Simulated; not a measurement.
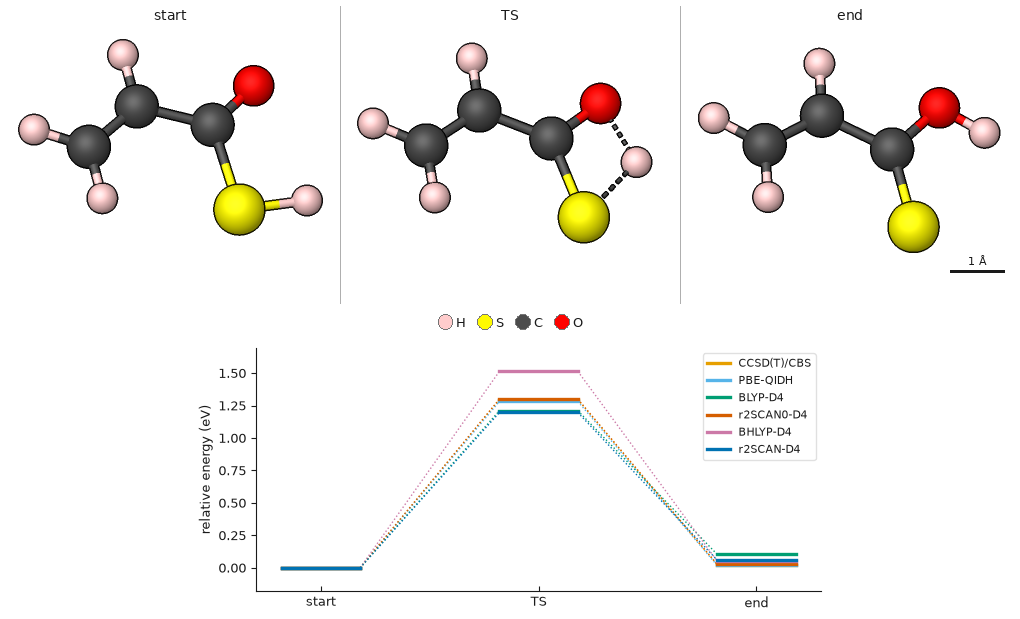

A reaction step of C3H4OS, with its energy diagram. Style: ball-and-stick. Shown at a tilt. Dashed sticks mark bonds that form or break.

Stationary points at PBE0-D4/def2-TZVP, single-point energies with CCSD(T)/CBS, PBE-QIDH, BLYP-D4, r2SCAN0-D4, BHLYP-D4, r2SCAN-D4 (def2-TZVPP where no basis is named). The energies are electronic, without zero-point or thermal terms, and both ends are the minima reached downhill from the saddle, with any fragments still in contact. CCSD(T)/CBS stands for a frozen-core estimate: MP2 correlation extrapolated from def2-TZVPP and def2-QZVPP, CCSD(T) minus MP2 from the smaller set.

Describe the step and its energetics.

Answer. From the start over the saddle to the end, a bond forms: H–O (2.51 → 1.35 → 0.97 Å). A bond breaks: H–S (1.34 → 1.63 → 2.53 Å). The saddle has one imaginary mode, 1708i cm⁻¹. With CCSD(T)/CBS the barrier is 1.30 eV from the start and 1.27 eV from the end, and the end lies 0.02 eV above the start.

```
      level  barrier from the start (eV)  barrier from the end (eV)  the end less the start (eV)
CCSD(T)/CBS                         1.30                       1.27                         0.02
   PBE-QIDH                         1.28                       1.26                         0.02
    BLYP-D4                         1.21                       1.11                         0.10
 r2SCAN0-D4                         1.30                       1.27                         0.03
   BHLYP-D4                         1.51                       1.46                         0.05
  r2SCAN-D4                         1.20                       1.14                         0.06
```

Against CCSD(T)/CBS, r2SCAN0-D4 comes closest on the barrier from the start (+0.00 eV) and BHLYP-D4 misses most (+0.22 eV).

Run times: 18 of the runs behind this (inputs of 9 atoms) took 0.9 to 71 s of wall time each (median 1.8 s), on 4 threads (processor not recorded). For example: BLYP-D4/def2-TZVPP (3 runs), 0.9 to 1.1 s each; BHLYP-D4/def2-TZVPP (3 runs), 1.2 to 1.4 s each; r2SCAN-D4/def2-TZVPP (3 runs), 1.6 to 1.8 s each; r2SCAN0-D4/def2-TZVPP (3 runs), 1.9 s each; PBE0-D4/def2-TZVP vibrational analysis (3 runs), 57 to 71 s each. The times give a sense of scale, and aren't a controlled comparison. The program was a development build.
